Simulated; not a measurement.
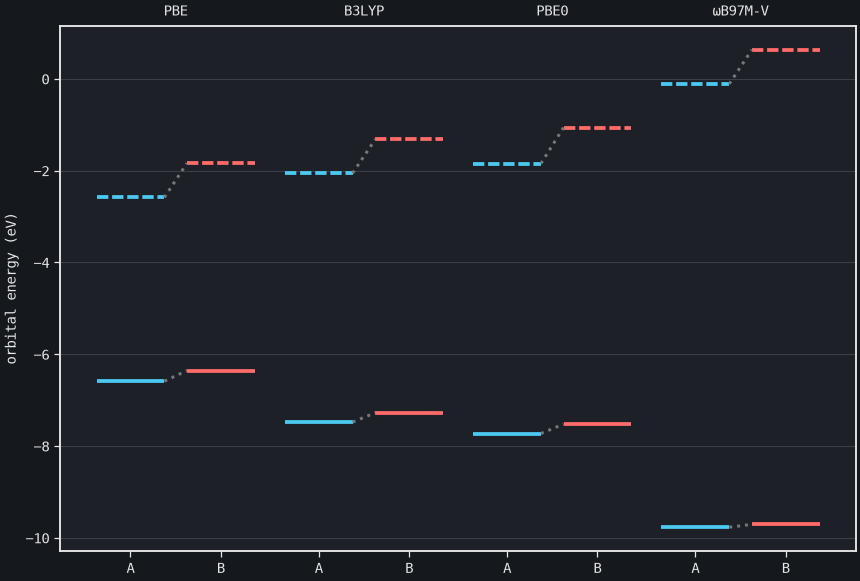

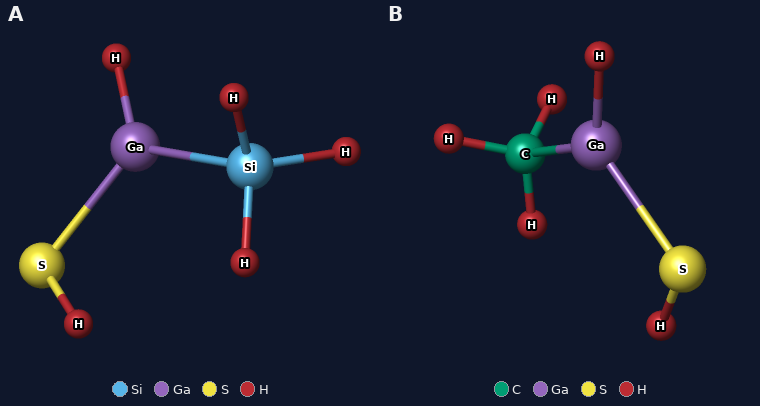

One change: A, GaSiH₅S (SMILES [SiH3][GaH][SH]), becomes B, CH₅GaS (SMILES [CH3][GaH][SH]). SiH₃ on Ga is replaced by CH₃. HOMO (solid) and LUMO (dashed) computed in def2-TZVPP at PBE0-D4/def2-TZVP geometries, both minima by their frequencies, gas phase. Empty levels above zero depend strongly on the basis.

**What does the change do to HOMO and LUMO?**

PBE: the HOMO rises by 0.23 eV, the LUMO rises by 0.75 eV, and the separation goes from 4.00 to 4.52 eV. B3LYP: the HOMO rises by 0.20 eV, the LUMO rises by 0.74 eV, and the separation goes from 5.42 to 5.96 eV. PBE0: the HOMO rises by 0.21 eV, the LUMO rises by 0.78 eV, and the separation goes from 5.88 to 6.46 eV. ωB97M-V: the HOMO rises by 0.06 eV, the LUMO rises by 0.74 eV, and the separation goes from 9.66 to 10.34 eV.

**Do the functionals agree on the effect?**

They agree on the direction for both levels; the HOMO shift lies between 0.06 and 0.23 eV and the LUMO shift between 0.74 and 0.78 eV, while the separations themselves differ by up to 5.8 eV between functionals.
